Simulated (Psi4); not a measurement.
**Run report: SiH$_{2}$S, geometry relaxation (part 1 of 4)**

The run: geometry relaxation of SiH$_{2}$S, SMILES [SiH]S. Method and program: BP86/def2-TZVP, RKS, dispersion D3(BJ) (Psi4 1.11).

The geometry comes from this level: PBE0-D4/def2-TZVP.

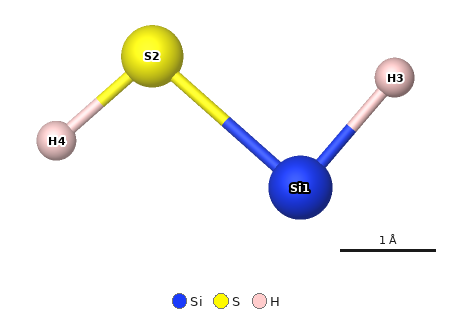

**Figure 1.** The input geometry (ball-and-stick view, seen at a tilt; atoms are numbered from 1 in the order of the input). Bond lengths as drawn: H–S 1.35 Å, H–Si 1.52 Å and S–Si 2.12 Å.

## The input (job.dat)
```
memory 1600 mb

molecule m {
  0 1
  Si    -0.262800    -1.074400     0.161100
  S      0.190500     0.958800    -0.206600
  H      1.017500    -1.190800     0.981400
  H     -0.889700     1.246000    -0.956200
}

set {
  basis def2-TZVP
  geom_maxiter 60
}

result, w = opt("bp86-d3(bj)", return_wfn=True)
```

Machine: 1 thread of Intel Xeon (Granite Rapids), 176 GiB of memory available, shared host.

Command:
```bash
psi4 job.dat job.out -n 1
```

## Log
```
Psi4 1.11 release

gradient() will perform analytic gradient computation.

   => Loading Basis Set <=

    Name: DEF2-TZVP
    Role: ORBITAL
    Keyword: BASIS

   => BP86-D3(BJ): Empirical Dispersion <=

        s6 =       1.000000
        s8 =       3.282200
        a1 =       0.394600
        a2 =       4.851600

         ---------------------------------------------------------
                                   SCF
                              RKS Reference
                        1 Threads,   1525 MiB Core
         ---------------------------------------------------------

  ==> Geometry <==

    Molecular point group: c1
    Full point group: C1

    Geometry (in Angstrom), charge = 0, multiplicity = 1:

       Center              X                  Y                   Z               Mass
    ------------   -----------------  -----------------  -----------------  -----------------
         SI          -0.244517693295    -1.084922837431     0.194553750220    27.976926534650
         S            0.208782306705     0.948277162569    -0.173146249780    31.972071174400
         H            1.035782306705    -1.201322837431     1.014853750220     1.007825032230
         H           -0.871417693295     1.235477162569    -0.922746249780     1.007825032230

  Running in c1 symmetry.

  Rotational constants: A =      4.24172  B =      0.24247  C =      0.22936 [cm^-1]
  Rotational constants: A = 127163.57559  B =   7268.94550  C =   6875.90436 [MHz]
  Nuclear repulsion =   73.393077937262504

  Charge       = 0
  Multiplicity = 1
  Electrons    = 32
  Nalpha       = 16
  Nbeta        = 16

  ==> Algorithm <==

  SCF Algorithm Type is DF.
  DIIS enabled.
  MOM disabled.
  Fractional occupation disabled.
  Guess Type is SAD.
  Energy threshold   = 1.00e-08
  Density threshold  = 1.00e-08
  Integral threshold = 1.00e-12

  ==> Primary Basis <==

  Basis Set: DEF2-TZVP
    Blend: DEF2-TZVP
    Number of shells: 34
    Number of basis functions: 86
    Number of Cartesian functions: 96
    Spherical Harmonics?: true
    Max angular momentum: 3

  ==> DFT Potential <==

   => LibXC <=

    Version 7.1.2

   => Composite Functional: BP86-D3BJ2B <=

    BP86 GGA Exchange-Correlation Functional

    Deriv               =              1
    GGA                 =           TRUE
    Meta                =          FALSE

    Exchange Hybrid     =          FALSE
    MP2 Hybrid          =          FALSE

   => Exchange Functionals <=

    1.0000     XC_GGA_X_B88

   => Correlation Functionals <=

    1.0000     XC_GGA_C_P86

   => LibXC Density Thresholds  <==

    XC_GGA_C_P86:  1.00E-15
    XC_GGA_X_B88:  1.00E-15

   => Molecular Quadrature <=

    Radial Scheme          =       TREUTLER
    Pruning Scheme         =           NONE
    Nuclear Scheme         =       TREUTLER

    Blocking Scheme        =         OCTREE
    BS radius alpha        =              1
    Pruning alpha          =              1
    Radial Points          =             75
    Spherical Points       =            302
    Total Points           =          86621
    Total Blocks           =            691
    Max Points             =            256
    Max Functions          =             85
    Weights Tolerance      =       1.00E-15

   => Loading Basis Set <=

    Name: (DEF2-TZVP AUX)
    Role: JKFIT
    Keyword: DF_BASIS_SCF

  ==> Integral Setup <==

  DFHelper Memory: AOs need 0.018 GiB; user supplied 0.938 GiB.
  SCF_SUBTYPE=INCORE selected. In-core MEM_DF algorithm will be used.
  Using in-core AOs.

  ==> MemDFJK: Density-Fitted J/K Matrices <==

    J tasked:                   Yes
    K tasked:                    No
    wK tasked:                   No
    Memory [MiB]:               960
    Algorithm:                 Core
    Schwarz Cutoff:           1E-12
    Mask sparsity (%):       0.7842
    Fitting Condition:        1E-10

   => Auxiliary Basis Set <=

  Basis Set: (DEF2-TZVP AUX)
    Blend: DEF2-UNIVERSAL-JKFIT
    Number of shells: 88
    Number of basis functions: 292
    Number of Cartesian functions: 350
    Spherical Harmonics?: true
    Max angular momentum: 4

  Cached 100.0% of DFT collocation blocks in 0.179 [GiB].

  Minimum eigenvalue in the overlap matrix is 3.7087715049E-03.
  Reciprocal condition number of the overlap matrix is 8.1040342678E-04.
    Using symmetric orthogonalization.

  ==> Pre-Iterations <==

  SCF Guess: Superposition of Atomic Densities via on-the-fly atomic UHF (no occupation information).

   -------------------------
    Irrep   Nso     Nmo
   -------------------------
     A         86      86
   -------------------------
    Total      86      86
   -------------------------

  ==> Iterations <==

                           Total Energy        Delta E     RMS |[F,P]|

   @DF-RKS iter SAD:  -688.67574007292694   -6.88676e+02   0.00000e+00
   @DF-RKS iter   1:  -688.85670274166444   -1.80963e-01   6.57557e-03 ADIIS/DIIS
   @DF-RKS iter   2:  -688.81284560011159    4.38571e-02   6.61644e-03 ADIIS/DIIS
   @DF-RKS iter   3:  -688.94161448888906   -1.28769e-01   2.08242e-03 ADIIS/DIIS
   @DF-RKS iter   4:  -688.96412857436349   -2.25141e-02   5.30466e-04 ADIIS/DIIS
   @DF-RKS iter   5:  -688.96541732762876   -1.28875e-03   1.82210e-04 ADIIS/DIIS
   @DF-RKS iter   6:  -688.96558831125162   -1.70984e-04   3.47100e-05 DIIS
   @DF-RKS iter   7:  -688.96559396426858   -5.65302e-06   1.00260e-05 DIIS
   @DF-RKS iter   8:  -688.96559446703679   -5.02768e-07   1.73046e-06 DIIS
   @DF-RKS iter   9:  -688.96559448808489   -2.10481e-08   4.54366e-07 DIIS
   @DF-RKS iter  10:  -688.96559448787718    2.07706e-10   3.46152e-08 DIIS
   @DF-RKS iter  11:  -688.96559448788355   -6.36646e-12   1.10003e-08 DIIS
   @DF-RKS iter  12:  -688.96559448788469   -1.13687e-12   1.59664e-09 DIIS
  Energy and wave function converged.

  ==> Post-Iterations <==

   Electrons on quadrature grid:
      Ntotal   =   32.0000038715 ; deviation = 3.871e-06

    Orbital Energies [Eh]
    ---------------------

    Doubly Occupied:

       1A    -88.115201     2A    -65.473507     3A     -7.696608
       4A     -5.716604     5A     -5.711957     6A     -5.711754
       7A     -5.076096     8A     -3.491529     9A     -3.485614
      10A     -3.481505    11A     -0.685905    12A     -0.459678
      13A     -0.364313    14A     -0.304175    15A     -0.270305
      16A     -0.218133

    Virtual:

      17A     -0.124422    18A     -0.027900    19A     -0.013694
      20A      0.030005    21A      0.115650    22A      0.134598
      23A      0.142281    24A      0.147428    25A      0.151486
      26A      0.160082    27A      0.191458    28A      0.195243
      29A      0.225731    30A      0.267544    31A      0.294876
      32A      0.304937    33A      0.351807    34A      0.388894
      35A      0.432366    36A      0.464381    37A      0.476008
      38A      0.519902    39A      0.584565    40A      0.769747
      41A      0.876242    42A      0.880945    43A      0.889537
      44A      0.899363    45A      0.913247    46A      0.927455
      47A      0.941978    48A      0.966182    49A      1.058921
      50A      1.079456    51A      1.126648    52A      1.169794
      53A      1.199366    54A      1.269014    55A      1.286589
      56A      1.324544    57A      1.387544    58A      1.390137
      59A      1.418783    60A      1.448666    61A      1.507023
      62A      1.589253    63A      1.642248    64A      1.667647
      65A      1.716807    66A      1.765166    67A      1.778060
      68A      1.821505    69A      1.829945    70A      2.033114
      71A      2.090285    72A      2.111259    73A      2.162894
      74A      2.201789    75A      2.347806    76A      2.505597
      77A      2.636970    78A      2.814382    79A      5.858409
      80A      5.957985    81A      6.057201    82A      8.650483
      83A      8.734984    84A      8.770521    85A     10.076026
      86A     18.464987

    Final Occupation by Irrep:
              A
    DOCC [    16 ]
    NA   [    16 ]
    NB   [    16 ]

  @DF-RKS Final Energy:  -688.96559448788469

   => Energetics <=

    Nuclear Repulsion Energy =             73.3930779372625040
    One-Electron Energy =               -1098.5477380664101474
    Two-Electron Energy =                 383.5576021371042543
    DFT Exchange-Correlation Energy =     -47.3633275050703872
    Empirical Dispersion Energy =          -0.0052089907707688
    VV10 Nonlocal Energy =                  0.0000000000000000
    Total Energy =                       -688.9655944878846867

Computation Completed

Properties will be evaluated at   0.000000,   0.000000,   0.000000 [a0]

Properties computed using the SCF density matrix

 Multipole Moments:

 ------------------------------------------------------------------------------------
     Multipole            Electronic (a.u.)      Nuclear  (a.u.)        Total (a.u.)
 ------------------------------------------------------------------------------------

 L = 1.  Multiply by 2.5417464519 to convert [e a0] to [Debye]
 Dipole X            :         -0.3741039            0.1542656           -0.2198384
 Dipole Y            :          0.0423616            0.0333900            0.0757516
 Dipole Z            :         -0.2442308            0.0860203           -0.1582104
 Magnitude           :                                                    0.2812432

 ------------------------------------------------------------------------------------

	total time  =          3 seconds =       0.05 minutes

         ------------------------------------------------------------
                                   SCF GRAD
         ------------------------------------------------------------

  ==> Geometry <==

    Molecular point group: c1
    Full point group: C1

    Geometry (in Angstrom), charge = 0, multiplicity = 1:

       Center              X                  Y                   Z               Mass
    ------------   -----------------  -----------------  -----------------  -----------------
         SI          -0.244517693295    -1.084922837431     0.194553750220    27.976926534650
         S            0.208782306705     0.948277162569    -0.173146249780    31.972071174400
         H            1.035782306705    -1.201322837431     1.014853750220     1.007825032230
         H           -0.871417693295     1.235477162569    -0.922746249780     1.007825032230

  Nuclear repulsion =   73.393077937262504

  ==> Basis Set <==

  Basis Set: DEF2-TZVP
    Blend: DEF2-TZVP
    Number of shells: 34
    Number of basis functions: 86
    Number of Cartesian functions: 96
    Spherical Harmonics?: true
    Max angular momentum: 3

  ==> DFJKGrad: Density-Fitted SCF Gradients <==

    Gradient:                    1
    J tasked:                  Yes
    K tasked:                   No
    wK tasked:                  No
    Integrals threads:           1
    Memory [MiB]:             1144
    Schwarz Cutoff:          1E-12
    Fitting Condition:       1E-10

   => Auxiliary Basis Set <=

  Basis Set: (DEF2-TZVP AUX)
    Blend: DEF2-UNIVERSAL-JKFIT
    Number of shells: 88
    Number of basis functions: 292
    Number of Cartesian functions: 350
    Spherical Harmonics?: true
    Max angular momentum: 4

   => Molecular Quadrature <=

    Radial Scheme          =       TREUTLER
    Pruning Scheme         =           NONE
    Nuclear Scheme         =       TREUTLER

    Blocking Scheme        =         OCTREE
    BS radius alpha        =              1
    Pruning alpha          =              1
    Radial Points          =             75
    Spherical Points       =            302
    Total Points           =          86621
    Total Blocks           =            691
    Max Points             =            256
    Max Functions          =             85
    Weights Tolerance      =       1.00E-15

  -Total Gradient:
     Atom            X                  Y                   Z
    ------   -----------------  -----------------  -----------------
       1        0.004587852718     0.006248117300     0.000793561897
       2       -0.006283627528    -0.004678709158    -0.002393420012
       3       -0.003025891099    -0.000173184663    -0.001761460680
       4        0.004730841687    -0.001405440395     0.003369869574

	total time  =          1 seconds =       0.02 minutes

    			-----------------------------------------

    			 OPTKING 3.0: for geometry optimizations

    			        with contributions from

    			-----------------------------------------

	                            ===> Fragment 1 <==

	 Z (Atomic Numbers)          Masses                          Geom
	      14.000000            27.976927         -0.46207147 -2.05020703  0.36765330
	      16.000000            31.972071          0.39454138  1.79198413 -0.32719899
	       1.000000             1.007825          1.95734489 -2.27017115  1.91779565
	       1.000000             1.007825         -1.64674078  2.33471347 -1.74373770

	 - Coordinate -           - BOHR/RAD -       - ANG/DEG -
	 R(1,2)           =         3.997379           2.115322
	 R(1,3)           =         2.881823           1.524995
	 R(2,4)           =         2.543220           1.345814
	 B(1,2,4)         =         1.701102          97.465946
	 B(2,1,3)         =         1.557754          89.252734
	 D(3,1,2,4)       =        -3.140078        -179.913232

	        --- Internal Coordinate Step in ANG or DEG, aJ/ANG or AJ/DEG ---
	-------------------------------------------------------------------------------
	           Coordinate      Previous         Force          Change          New
	           ----------      --------        ------          ------        ------
	               R(1,2)       2.11532        0.05229        0.01389       2.12921
	               R(1,3)       1.52499        0.02865        0.01161       1.53661
	               R(2,4)       1.34581        0.04919        0.01215       1.35796
	             B(1,2,4)      97.46595        0.00003        0.13342      97.59936
	             B(2,1,3)      89.25273       -0.00010       -0.47424      88.77849
	           D(3,1,2,4)    -179.91323       -0.00001       -0.55474    -180.46797
	-------------------------------------------------------------------------------

	                                 ==> Convergence Check <==

	Measures of convergence in internal coordinates in au.

	Criteria marked as inactive (o), active & met (*), and active & unmet ( ).
```

Cost: the Psi4 run behind this (4 atoms in its input) took 12 s on one thread of Intel Xeon 6975P-C (Granite Rapids). The machine was shared with other jobs.
